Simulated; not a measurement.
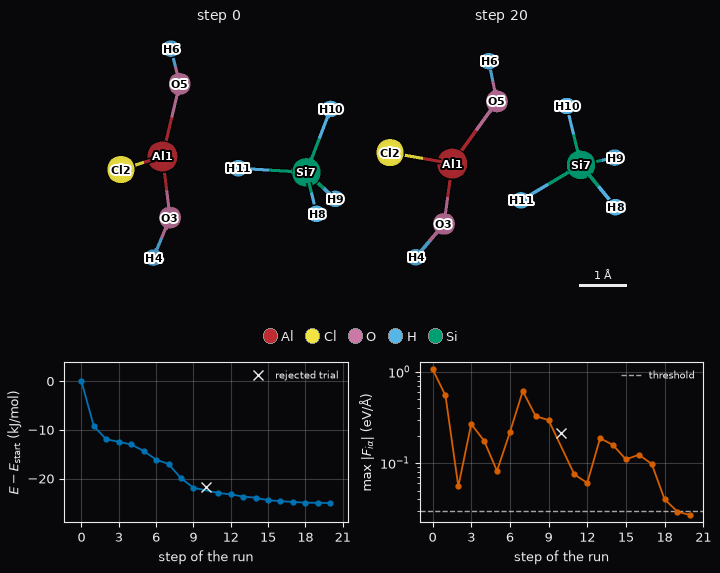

First and last geometry of a relaxation of AlSiH$_{6}$O$_{2}$Cl, with the history of the run. The picture is a ball-and-stick view, seen at a tilt.

The run was meant to prepare an end point of a later path (reaction) calculation, from a guessed geometry; whether the relaxed structure still is that end point isn't judged here.

Level of theory: RKS PBE0-D4/6-31G*. (no spin polarisation; force threshold 0.03 eV/Å; at most 50 steps)

### Did the run converge, and what did it change?

It converged. H10 moves most after the best rigid fit: 1.03 Å. By element the largest moves are H 1.03 Å, O 0.89 Å, Cl 0.49 Å, Al 0.29 Å, Si 0.27 Å. Near-neighbour distances that change, for instance: Al1–Si7 3.515 → 3.056 Å, Al1–H11 2.188 → 1.983 Å, Al1–Cl2 2.193 → 2.115 Å, Si7–H11 1.480 → 1.517 Å. Among the angles between lasting bonds that change: H8–Si7–H11 106.5° → 102.2°, H9–Si7–H10 110.7° → 114.8°. The energy falls by 25.0 kJ/mol in 19 accepted moves (20 points after the start). Largest force component: 1.1 eV/Å at the start, 0.027 eV/Å at the end. The line search rejected the trial step at point 10 of the run, counted from 0. Cost: 68 s on 2 threads of Arm Neoverse V2 (shared host), peak memory 0.22 GiB.
